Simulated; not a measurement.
## Geometry relaxation, with input and output: AlH4ClO3

The run: geometry relaxation of AlH4ClO3. Method and program: RKS PBE/def2-SVP.

It belongs to a series of runs on one base structure; here: end point A relaxed. Figures and captions count atoms from 1; the log counts them from 0 in places.

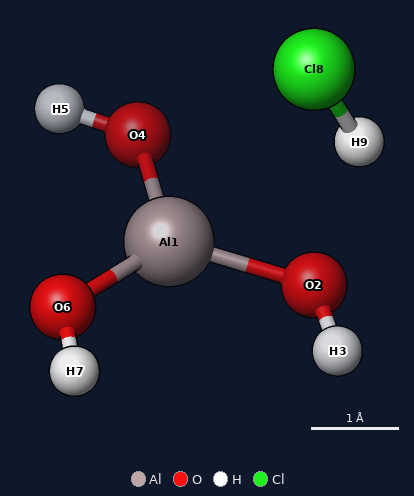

**Figure 1.** The structure as given in the input (ball-and-stick view, seen at a tilt; atoms are numbered from 1 in the order of the input). Sticks mark near contacts. Bond lengths as drawn: Al–O 1.70 to 1.76 Å, Cl–H 1.34 Å and H–O 0.97 Å.

**Input**
```yaml
crystal:
  periodic: [false, false, false]
  atoms:
    - { symbol: Al, position_ang: [0.003533, -0.379851, 0.135076] }
    - { symbol: O, position_ang: [-0.085408, -0.328931, 1.89308] }
    - { symbol: H, position_ang: [-0.9552, -0.39115, 2.320887] }
    - { symbol: O, position_ang: [1.598628, -0.441244, -0.463829] }
    - { symbol: H, position_ang: [1.769313, -0.553306, -1.410126] }
    - { symbol: O, position_ang: [-1.342051, -0.533271, -0.911871] }
    - { symbol: H, position_ang: [-2.266085, -0.56133, -0.623887] }
    - { symbol: Cl, position_ang: [0.107644, 2.921046, 1.045316] }
    - { symbol: H, position_ang: [0.223427, 1.849337, 1.845554] }
basis:
  gaussian: { orbitals: def2-SVP }
hamiltonian:
  xc: pbe
relax:
  f_tol: 0.03
  max_steps: 50
```

Hardware: 2 threads of Arm Neoverse V2, 24 GiB of memory available, shared host.

Launch command:
```bash
dft run input.yaml --threads 2 --pin off --max-ram 3072MiB --backend cpu --events-out ev --progress --plain --runs-dir out
```

**The program's output**
```
The last accepted step is kept in [file] (removed where the run ends without a failure and the disk answers)
Engine: dft, aarch64-unknown-linux-gnu
Functional definition: PBE
  parameter kappa = 0.804
  parameter beta = 0.06672455060314922
  exchange = pbe_x(kappa = kappa, mu = beta*pi^2/3)
  correlation = pbe_c(beta = beta)
1049 factors; their error is unknown
mean field evaluation 1: about -25287.0652 eV, gradient 9.8e1 eV
mean field evaluation 2: about -25207.6380 eV, gradient 2.1e2 eV
mean field evaluation 4: about -25303.2646 eV, gradient 2.1e1 eV
mean field evaluation 8: about -25304.0977 eV, gradient 1.4e-1 eV
mean field evaluation 16: about -25304.0536 eV, gradient 1.1e-4 eV
mean field -25304.05355169 eV, -929.9068163211 hartree, gradient 2.1e-5 eV, S^2 0.000000; 0 other end points of the search recorded, 0 dependent functions left out
the calculation of the forces begins
reference -25304.05359056 eV, -929.9068177495 hartree; 29, 29 occupied and 69, 69 virtual orbitals, 1049 factors
relax step   1: F+E_penalty+E_count = -25304.05355169 eV  Δ(F+E_penalty+E_count) = +0.000e0 eV  max|allowed force component| = 7.753e-1 eV/Å  Δτ_max = 0.0000 Å  (27 SCF iters, accepted)
these checks for a lower state are left out or cut short: starts, cluster_reference, orbital_swaps, neighbouring_geometries, increment
1049 factors; their error is unknown
mean field -25304.17954102 eV, -929.9114463436 hartree, gradient 8.7e-6 eV, S^2 0.000000; 0 other end points of the search recorded, 0 dependent functions left out
[... from here on the field's lines of each further geometry are left out, up to the last ...]
relax step   2: F+E_penalty+E_count = -25304.17954102 eV  Δ(F+E_penalty+E_count) = -1.260e-1 eV  max|allowed force component| = 3.227e-1 eV/Å  Δτ_max = 0.1949 Å  (31 SCF iters, accepted)
relax step   3: F+E_penalty+E_count = -25304.24104682 eV  Δ(F+E_penalty+E_count) = -6.151e-2 eV  max|allowed force component| = 5.851e-1 eV/Å  Δτ_max = 0.1950 Å  (29 SCF iters, accepted)
relax step   4: F+E_penalty+E_count = -25304.31348950 eV  Δ(F+E_penalty+E_count) = -7.244e-2 eV  max|allowed force component| = 6.403e-1 eV/Å  Δτ_max = 0.1950 Å  (29 SCF iters, accepted)
relax step   5: F+E_penalty+E_count = -25304.35712152 eV  Δ(F+E_penalty+E_count) = -4.363e-2 eV  max|allowed force component| = 6.073e-1 eV/Å  Δτ_max = 0.0922 Å  (28 SCF iters, accepted)
relax step   6: F+E_penalty+E_count = -25304.46587476 eV  Δ(F+E_penalty+E_count) = -1.088e-1 eV  max|allowed force component| = 1.252e0 eV/Å  Δτ_max = 0.1951 Å  (33 SCF iters, accepted)
relax step   7: F+E_penalty+E_count = -25304.42787248 eV  Δ(F+E_penalty+E_count) = +3.800e-2 eV  max|allowed force component| = 3.947e0 eV/Å  Δτ_max = 0.1949 Å  (33 SCF iters, rejected (line search))
relax step   8: F+E_penalty+E_count = -25304.67450307 eV  Δ(F+E_penalty+E_count) = -2.086e-1 eV  max|allowed force component| = 9.883e-1 eV/Å  Δτ_max = 0.0949 Å  (30 SCF iters, accepted)
relax step   9: F+E_penalty+E_count = -25304.85609489 eV  Δ(F+E_penalty+E_count) = -1.816e-1 eV  max|allowed force component| = 9.555e-1 eV/Å  Δτ_max = 0.0998 Å  (29 SCF iters, accepted)
relax step  10: F+E_penalty+E_count = -25305.00020284 eV  Δ(F+E_penalty+E_count) = -1.441e-1 eV  max|allowed force component| = 2.774e0 eV/Å  Δτ_max = 0.1461 Å  (33 SCF iters, accepted)
relax step  11: F+E_penalty+E_count = -25305.19048418 eV  Δ(F+E_penalty+E_count) = -1.903e-1 eV  max|allowed force component| = 4.595e-1 eV/Å  Δτ_max = 0.2000 Å  (33 SCF iters, accepted)
relax step  12: F+E_penalty+E_count = -25305.23821291 eV  Δ(F+E_penalty+E_count) = -4.773e-2 eV  max|allowed force component| = 6.176e-1 eV/Å  Δτ_max = 0.2000 Å  (31 SCF iters, accepted)
relax step  13: F+E_penalty+E_count = -25305.23275924 eV  Δ(F+E_penalty+E_count) = +5.454e-3 eV  max|allowed force component| = 5.557e-1 eV/Å  Δτ_max = 0.1997 Å  (34 SCF iters, rejected (line search))
relax step  14: F+E_penalty+E_count = -25305.28113429 eV  Δ(F+E_penalty+E_count) = -4.292e-2 eV  max|allowed force component| = 2.744e-1 eV/Å  Δτ_max = 0.0803 Å  (28 SCF iters, accepted)
relax step  15: F+E_penalty+E_count = -25305.29361130 eV  Δ(F+E_penalty+E_count) = -1.248e-2 eV  max|allowed force component| = 5.650e-2 eV/Å  Δτ_max = 0.0930 Å  (28 SCF iters, accepted)
relax step  16: F+E_penalty+E_count = -25305.29149380 eV  Δ(F+E_penalty+E_count) = +2.117e-3 eV  max|allowed force component| = 5.797e-1 eV/Å  Δτ_max = 0.1445 Å  (29 SCF iters, rejected (line search))
relax step  17: F+E_penalty+E_count = -25305.29966268 eV  Δ(F+E_penalty+E_count) = -6.051e-3 eV  max|allowed force component| = 6.648e-2 eV/Å  Δτ_max = 0.0708 Å  (26 SCF iters, accepted)
relax step  18: F+E_penalty+E_count = -25305.30438927 eV  Δ(F+E_penalty+E_count) = -4.727e-3 eV  max|allowed force component| = 1.831e-1 eV/Å  Δτ_max = 0.0738 Å  (28 SCF iters, accepted)
relax step  19: F+E_penalty+E_count = -25305.30709372 eV  Δ(F+E_penalty+E_count) = -2.704e-3 eV  max|allowed force component| = 3.591e-1 eV/Å  Δτ_max = 0.0878 Å  (28 SCF iters, accepted)
relax step  20: F+E_penalty+E_count = -25305.31539693 eV  Δ(F+E_penalty+E_count) = -8.303e-3 eV  max|allowed force component| = 1.233e-1 eV/Å  Δτ_max = 0.0695 Å  (27 SCF iters, accepted)
relax step  21: F+E_penalty+E_count = -25305.31697273 eV  Δ(F+E_penalty+E_count) = -1.576e-3 eV  max|allowed force component| = 1.523e-1 eV/Å  Δτ_max = 0.0197 Å  (28 SCF iters, accepted)
relax step  22: F+E_penalty+E_count = -25305.19944154 eV  Δ(F+E_penalty+E_count) = +1.175e-1 eV  max|allowed force component| = 2.085e0 eV/Å  Δτ_max = 0.1952 Å  (33 SCF iters, rejected (line search))
relax step  23: F+E_penalty+E_count = -25305.32418081 eV  Δ(F+E_penalty+E_count) = -7.208e-3 eV  max|allowed force component| = 1.667e-1 eV/Å  Δτ_max = 0.0766 Å  (29 SCF iters, accepted)
relax step  24: F+E_penalty+E_count = -25305.31219423 eV  Δ(F+E_penalty+E_count) = +1.199e-2 eV  max|allowed force component| = 1.054e0 eV/Å  Δτ_max = 0.0993 Å  (31 SCF iters, rejected (line search))
relax step  25: F+E_penalty+E_count = -25305.33126125 eV  Δ(F+E_penalty+E_count) = -7.080e-3 eV  max|allowed force component| = 1.101e-1 eV/Å  Δτ_max = 0.0495 Å  (28 SCF iters, accepted)
relax step  26: F+E_penalty+E_count = -25305.33586760 eV  Δ(F+E_penalty+E_count) = -4.606e-3 eV  max|allowed force component| = 2.745e-1 eV/Å  Δτ_max = 0.0487 Å  (29 SCF iters, accepted)
relax step  27: F+E_penalty+E_count = -25305.34368624 eV  Δ(F+E_penalty+E_count) = -7.819e-3 eV  max|allowed force component| = 2.238e-1 eV/Å  Δτ_max = 0.0750 Å  (27 SCF iters, accepted)
relax step  28: F+E_penalty+E_count = -25305.32212382 eV  Δ(F+E_penalty+E_count) = +2.156e-2 eV  max|allowed force component| = 4.973e-1 eV/Å  Δτ_max = 0.1125 Å  (29 SCF iters, rejected (line search))
relax step  29: F+E_penalty+E_count = -25305.34927369 eV  Δ(F+E_penalty+E_count) = -5.587e-3 eV  max|allowed force component| = 2.106e-1 eV/Å  Δτ_max = 0.0550 Å  (29 SCF iters, accepted)
relax step  30: F+E_penalty+E_count = -25305.35216499 eV  Δ(F+E_penalty+E_count) = -2.891e-3 eV  max|allowed force component| = 1.043e-1 eV/Å  Δτ_max = 0.0563 Å  (28 SCF iters, accepted)
relax step  31: F+E_penalty+E_count = -25305.35350134 eV  Δ(F+E_penalty+E_count) = -1.336e-3 eV  max|allowed force component| = 6.100e-2 eV/Å  Δτ_max = 0.0301 Å  (28 SCF iters, accepted)
relax step  32: F+E_penalty+E_count = -25305.35363456 eV  Δ(F+E_penalty+E_count) = -1.332e-4 eV  max|allowed force component| = 8.482e-2 eV/Å  Δτ_max = 0.0185 Å  (27 SCF iters, accepted)
relax step  33: F+E_penalty+E_count = -25305.35240569 eV  Δ(F+E_penalty+E_count) = +1.229e-3 eV  max|allowed force component| = 2.623e-1 eV/Å  Δτ_max = 0.0115 Å  (28 SCF iters, rejected (line search))
the calculation of the forces begins
reference -25305.35414783 eV, -929.9546123475 hartree; 29, 29 occupied and 69, 69 virtual orbitals, 1049 factors
relax step  34: F+E_penalty+E_count = -25305.35410983 eV  Δ(F+E_penalty+E_count) = -4.753e-4 eV  max|allowed force component| = 8.258e-3 eV/Å  Δτ_max = 0.0056 Å  (28 SCF iters, accepted)
```

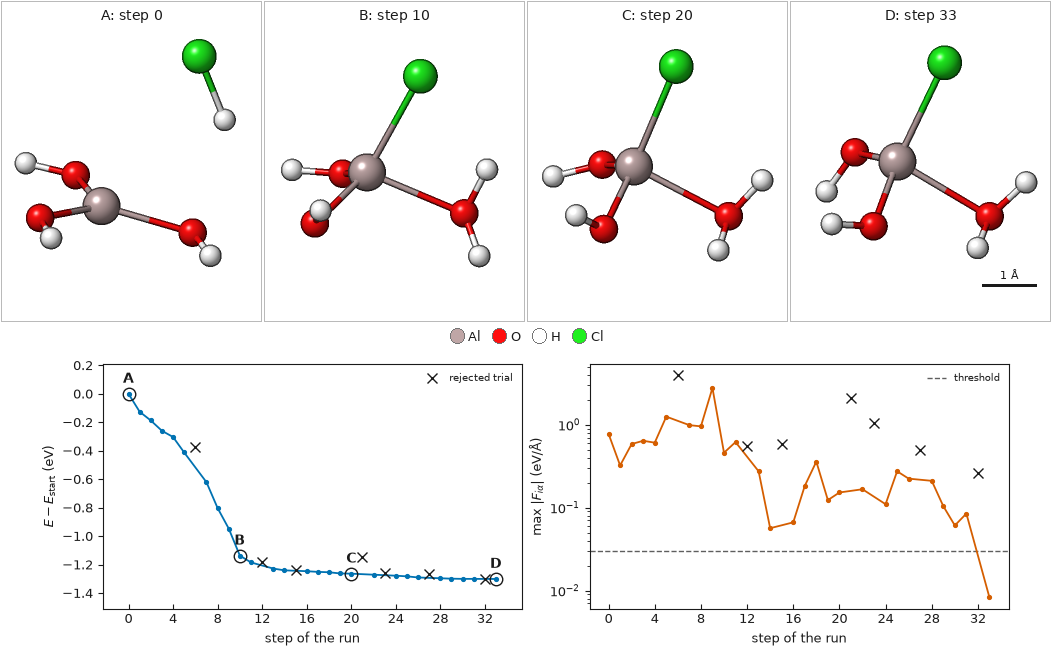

**Figure 2.** Frames of the relaxation (ball-and-stick view, seen at a tilt) above the curves, on which the letters mark them (the first geometry is step 0 here and step 1 in the log).

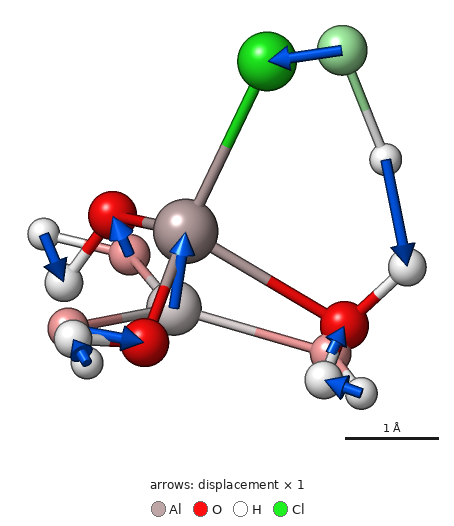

**Figure 3.** Start (faint) and end (solid) with the displacements as blue arrows, at true length (ball-and-stick view, seen at a tilt). The two geometries are laid on each other by the best rigid fit. H9 moves most after the best rigid fit: 1.18 Å. By element the largest moves are H 1.18 Å, Al 0.85 Å, O 0.84 Å, Cl 0.82 Å. Distances before and after: Cl8–H9 1.343 → 2.730 Å, Al1–Cl8 3.426 → 2.148 Å, O2–H9 2.201 → 0.982 Å, Al1–O2 1.761 → 1.994 Å. New bonds form: Al1–Cl8 (3.43 → 2.15 Å), O2–H9 (2.20 → 0.98 Å). Bonds break: Cl8–H9 (1.34 → 2.73 Å). Among the angles that change: O2–Al1–O6 125.0° → 84.9°, Al1–O2–H3 118.9° → 93.5°, O4–Al1–O6 121.2° → 123.7°. After 33 geometry steps the energy has fallen by 1.301 eV. Largest force component: 0.78 eV/Å at the start, 0.0083 eV/Å at the end. The line search rejected the trial steps at points 6, 12, 15, 21, 23, 27, 32 (counted from 0) and went back. (Atoms are counted from 1 in the order of the input.)

```
1049 factors; their error is unknown
mean field -25305.35410983 eV, -929.9546109511 hartree, gradient 2.0e-5 eV, S^2 0.000000; 1 other end points of the search recorded, 0 dependent functions left out
the calculation of the forces begins
reference -25305.35414783 eV, -929.9546123475 hartree; 29, 29 occupied and 69, 69 virtual orbitals, 1049 factors
Total energy: -25305.35414783 eV, -929.9546123475 hartree
Atom 0 at     0.106188     0.460956     0.018500 Å, force     0.005295     0.008258    -0.001757 eV/Å
Atom 1 at     0.030795    -0.039312     1.947122 Å, force    -0.002110    -0.002092     0.006087 eV/Å
Atom 2 at    -0.882578    -0.416117     1.876208 Å, force     0.000480    -0.003100    -0.007429 eV/Å
Atom 3 at     1.564976    -0.038376    -0.743941 Å, force    -0.007830    -0.006988    -0.006538 eV/Å
Atom 4 at     1.684818    -0.954475    -1.037082 Å, force     0.001144     0.003563     0.007177 eV/Å
Atom 5 at    -1.401923    -0.413963    -0.105409 Å, force    -0.007029    -0.004708     0.005804 eV/Å
Atom 6 at    -1.990031    -0.419389    -0.874250 Å, force     0.007485     0.001807    -0.001831 eV/Å
Atom 7 at     0.009127     2.583432     0.334037 Å, force    -0.001090     0.001067     0.002133 eV/Å
Atom 8 at    -0.067572     0.818544     2.415016 Å, force     0.003656     0.002192    -0.003647 eV/Å
Dipole moment:    -0.437486    -0.527595     0.348559 e Å
```

**Trajectory as extended XYZ (Å, eV, eV/Å), 11 of the 34 frames kept, from step=1 to step=34**
```
9
Properties=species:S:1:pos:R:3:forces:R:3 step=1 energy=-25304.05355
Al    0.0035   -0.3799    0.1351   -0.0385   0.1132   0.5873
O    -0.0854   -0.3289    1.8931    0.0553   0.3060  -0.5483
H    -0.9552   -0.3911    2.3209    0.0072  -0.0108   0.0163
O     1.5986   -0.4412   -0.4638    0.0308  -0.0407   0.0283
H     1.7693   -0.5533   -1.4101    0.0115   0.0297  -0.0563
O    -1.3421   -0.5333   -0.9119   -0.0028  -0.0198   0.0001
H    -2.2661   -0.5613   -0.6239   -0.0136   0.0189  -0.0141
Cl    0.1076    2.9210    1.0453    0.0618  -0.7753   0.4555
H     0.2234    1.8493    1.8456   -0.1117   0.3787  -0.4688
9
Properties=species:S:1:pos:R:3:forces:R:3 step=4 energy=-25304.31349
Al    0.0256   -0.1299    0.1662    0.1548   0.1883  -0.6403
O    -0.0614   -0.0949    1.9219   -0.2048   0.0303   0.4837
H    -0.8929   -0.3430    2.3640    0.0986  -0.0529   0.0523
O     1.6127   -0.3738   -0.4256   -0.0113  -0.0682   0.0258
H     1.7722   -0.5031   -1.3731   -0.0164   0.0175   0.0261
O    -1.3199   -0.4569   -0.8512   -0.0124  -0.0105   0.1469
H    -2.2471   -0.4577   -0.5706    0.0164   0.0304  -0.0387
Cl    0.1203    2.4814    0.8497   -0.0034   0.3335  -0.4307
H     0.0444    1.4593    1.7489   -0.0215  -0.4683   0.3749
9
Properties=species:S:1:pos:R:3:forces:R:3 step=8 energy=-25304.67450
Al    0.0784    0.0721    0.1127    0.1510  -0.0177  -0.7734
O    -0.0271    0.0433    1.9595    0.3532   0.5279  -0.0926
H    -0.7218   -0.4385    2.4290   -0.3341  -0.0352   0.2620
O     1.6376   -0.4542   -0.3981   -0.1100   0.0369  -0.1369
H     1.8096   -0.5794   -1.3496   -0.0575   0.0328   0.2739
O    -1.3004   -0.4192   -0.7961    0.0071  -0.1393   0.1903
H    -2.2125   -0.1932   -0.5609    0.0163   0.0533  -0.0854
Cl   -0.0662    2.3340    0.6505    0.0729   0.5296  -0.4961
H    -0.1438    1.2163    1.7832   -0.0989  -0.9883   0.8581
9
Properties=species:S:1:pos:R:3:forces:R:3 step=11 energy=-25305.19048
Al    0.0565    0.2474   -0.0050    0.0228  -0.4540  -0.2343
O    -0.0116    0.0452    1.9430    0.2837  -0.4595   0.1008
H    -0.6971   -0.4554    2.4236   -0.0665   0.0313  -0.0596
O     1.6125   -0.3854   -0.3902   -0.0783   0.1469   0.1771
H     1.7899   -0.6487   -1.3024    0.0586  -0.0550  -0.1653
O    -1.3210   -0.5699   -0.6862   -0.1681   0.4303   0.2217
H    -2.1474   -0.0492   -0.6753    0.1339  -0.2023  -0.1469
Cl   -0.1207    2.3828    0.4172   -0.0319   0.3075  -0.2161
H    -0.1073    1.0145    2.1055   -0.1542   0.2549   0.3227
9
Properties=species:S:1:pos:R:3:forces:R:3 step=14 energy=-25305.28113
Al    0.0640    0.3132   -0.0034    0.0164  -0.0597   0.0208
O     0.0543    0.0383    1.9746    0.1385  -0.0925  -0.1179
H    -0.6621   -0.5513    2.2799   -0.0996  -0.0401  -0.0333
O     1.6187   -0.3147   -0.3972   -0.0547   0.0560   0.0942
H     1.7615   -0.7371   -1.2549    0.0269  -0.0372  -0.1076
O    -1.3681   -0.5370   -0.4919    0.2744  -0.1591   0.1812
H    -2.1205   -0.0195   -0.8005   -0.2675   0.1552  -0.1368
Cl   -0.1574    2.4577    0.1968    0.0121  -0.0021   0.0352
H    -0.1366    0.9318    2.3268   -0.0464   0.1795   0.0643
9
Properties=species:S:1:pos:R:3:forces:R:3 step=17 energy=-25305.29966
Al    0.0897    0.3172    0.0192    0.0060  -0.0026  -0.0256
O     0.0526    0.0286    1.9803    0.0009   0.0360   0.0665
H    -0.7472   -0.5129    2.1535   -0.0247   0.0213  -0.0246
O     1.6314   -0.3068   -0.4235   -0.0219   0.0084  -0.0303
H     1.7590   -0.7199   -1.2908    0.0090   0.0069   0.0202
O    -1.3701   -0.5512   -0.3599    0.0423   0.0413   0.0445
H    -2.0981   -0.0719   -0.7850   -0.0319  -0.0216  -0.0262
Cl   -0.1175    2.4655    0.2172    0.0001  -0.0236  -0.0047
H    -0.1462    0.9327    2.3193    0.0202  -0.0660  -0.0197
9
Properties=species:S:1:pos:R:3:forces:R:3 step=21 energy=-25305.31697
Al    0.1210    0.3604    0.0350   -0.0746   0.0239   0.0295
O     0.0280   -0.0072    1.9866    0.0129  -0.0033  -0.0314
H    -0.8642   -0.4293    1.9638   -0.0231   0.0037   0.0113
O     1.6430   -0.2348   -0.4908   -0.0028   0.1187   0.1253
H     1.7399   -0.7578   -1.2949    0.0240  -0.1331  -0.1523
O    -1.3696   -0.5231   -0.1965    0.1205   0.0146   0.0740
H    -2.0735   -0.2134   -0.7835   -0.0528   0.0123  -0.0523
Cl   -0.0628    2.5025    0.2316    0.0068  -0.0165  -0.0062
H    -0.1080    0.8840    2.3790   -0.0110  -0.0203   0.0021
9
Properties=species:S:1:pos:R:3:forces:R:3 step=24 energy=-25305.31219 accepted=F
Al    0.1335    0.4346    0.0353    0.2558  -0.0236  -0.0083
O     0.0194   -0.0212    1.9687   -0.1332   0.0231   0.0715
H    -0.8882   -0.4130    1.8541    0.1138   0.0278   0.0059
O     1.6401   -0.1126   -0.5998   -0.0055  -0.9909  -0.8664
H     1.6777   -0.9003   -1.2126   -0.0746   1.0540   0.8841
O    -1.3424   -0.4794   -0.1221   -0.4968  -0.0009  -0.3325
H    -2.0357   -0.3189   -0.7913    0.3153  -0.0820   0.2848
Cl   -0.0326    2.5611    0.2591   -0.0023   0.0542   0.0062
H    -0.1181    0.8310    2.4388    0.0274  -0.0618  -0.0454
9
Properties=species:S:1:pos:R:3:forces:R:3 step=27 energy=-25305.34369
Al    0.1218    0.4349    0.0302    0.0568   0.0219   0.0602
O     0.0258   -0.0192    1.9675    0.0039  -0.0392  -0.0152
H    -0.8759   -0.4206    1.8818   -0.0076   0.0149   0.0242
O     1.6108   -0.0835   -0.6565   -0.0071  -0.2174  -0.2110
H     1.6615   -0.9208   -1.1528    0.0003   0.2238   0.1778
O    -1.3681   -0.4681   -0.1183   -0.1426   0.0526  -0.1653
H    -2.0073   -0.3605   -0.8426    0.1160  -0.0391   0.1348
Cl   -0.0064    2.5630    0.3280   -0.0114  -0.0168  -0.0226
H    -0.1086    0.8561    2.3928   -0.0082  -0.0008   0.0171
9
Properties=species:S:1:pos:R:3:forces:R:3 step=31 energy=-25305.35350
Al    0.1079    0.4612    0.0198   -0.0131   0.0131  -0.0045
O     0.0346   -0.0353    1.9498   -0.0144  -0.0112   0.0026
H    -0.8755   -0.4193    1.8800   -0.0071  -0.0072  -0.0014
O     1.5686   -0.0404   -0.7393   -0.0125  -0.0610  -0.0182
H     1.6688   -0.9578   -1.0400    0.0102   0.0551   0.0210
O    -1.3968   -0.4215   -0.1102   -0.0078   0.0135  -0.0252
H    -1.9832   -0.4066   -0.8818    0.0308  -0.0064   0.0444
Cl   -0.0013    2.5841    0.3252    0.0040   0.0024   0.0031
H    -0.0694    0.8169    2.4267    0.0099   0.0017  -0.0218
9
Properties=species:S:1:pos:R:3:forces:R:3 step=34 energy=-25305.35411
Al    0.1062    0.4610    0.0185    0.0053   0.0083  -0.0018
O     0.0308   -0.0393    1.9471   -0.0021  -0.0021   0.0061
H    -0.8826   -0.4161    1.8762    0.0005  -0.0031  -0.0074
O     1.5650   -0.0384   -0.7439   -0.0078  -0.0070  -0.0065
H     1.6848   -0.9545   -1.0371    0.0011   0.0036   0.0072
O    -1.4019   -0.4140   -0.1054   -0.0070  -0.0047   0.0058
H    -1.9900   -0.4194   -0.8742    0.0075   0.0018  -0.0018
Cl    0.0091    2.5834    0.3340   -0.0011   0.0011   0.0021
H    -0.0676    0.8185    2.4150    0.0037   0.0022  -0.0036
```

**Key numbers**

| quantity | value |
| --- | --- |
| outcome | converged |
| total energy | −25305.3541 eV |
| mean-field energy | −25305.3541 eV |
| largest force (length of the vector) at the end | 0.012 eV/Å |
| wall time | 54 s (CPU time 1.7 min) |
| peak memory | 0.14 GiB |
